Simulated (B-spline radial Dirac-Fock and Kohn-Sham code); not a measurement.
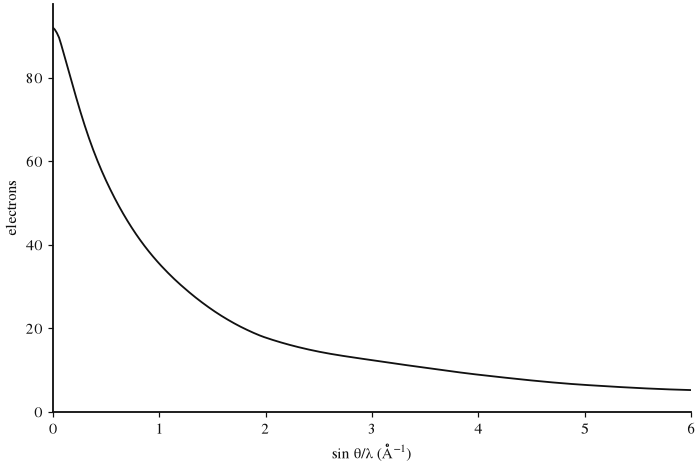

The X-ray form factor f against sin θ/λ. Level of theory: the spherical Dirac–Fock density (average of configuration); calculated with a B-spline radial code.

> The nuclear charge is 92. What is the species?

U: f(0) = 92 electrons, so the charge is 92 − 92 = 0.

> Where has f fallen to half its forward value?

Near sin θ/λ = 0.70 Å⁻¹.
